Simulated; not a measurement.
```
Cu Ge N
1.0
     3.73506    0.00000    0.00000
     0.00000    3.73506    0.00000
     0.00000    0.00000    6.17441
Cu Ge N
2 2 2
Direct
  0.00000 0.50000 0.93232
  0.50000 0.00000 0.06768
  0.50000 0.00000 0.46413
  0.00000 0.50000 0.53587
  0.50000 0.50000 0.00000
  0.00000 0.00000 0.00000
```

Space group P4/nmm; a cell that goes back to a database of computed crystals (as listed there, or changed since), not necessarily the ambient phase; started from the CaClF-129 prototype, which need not be the ambient phase; computed without spin polarisation.

All numbers below come from DFT, r2SCAN+rVV10, plane waves, PAW.

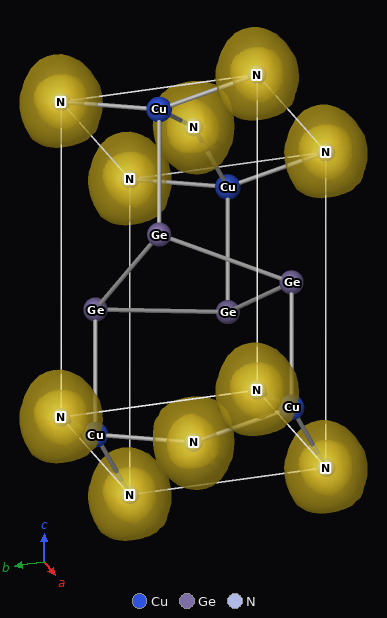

CuGeN. Isosurface of the ELF at 0.75 (yellow), seen at an oblique angle. Only the valence region is drawn (cores and ρ < 0.01 e/Å³ removed). Sticks mark near contacts.

Core electrons are frozen (PAW), and the valence fields are smoothed inside the atomic spheres.

### Where are the electrons localised?

At this value the surface marks out two regions wrapped around N (the valence shell of each), counted in one cell of 6 atoms. Any copies at cell faces, edges or corners count once.

Values along some short contacts:
Cu–N (1.91 Å): the ELF peaks at about 0.85 in the valence shell of N, 0.6 Å from its nucleus, and is about 0.30 at the midpoint. Cu–Ge (2.45 Å): the ELF is about 0.45 at the midpoint.

Time and hardware: the r2SCAN+rVV10 single point behind this (6 atoms in its input) needed 25 s (wall time) on 2 threads of Arm Neoverse V1, with a peak memory of 0.76 GiB. Launch command: `dft run input.yaml --threads 2 --pin off --max-ram 2211MiB --backend cpu --events-out ev --progress --plain --runs-dir out`. The host was shared with other jobs. The program was a development build.
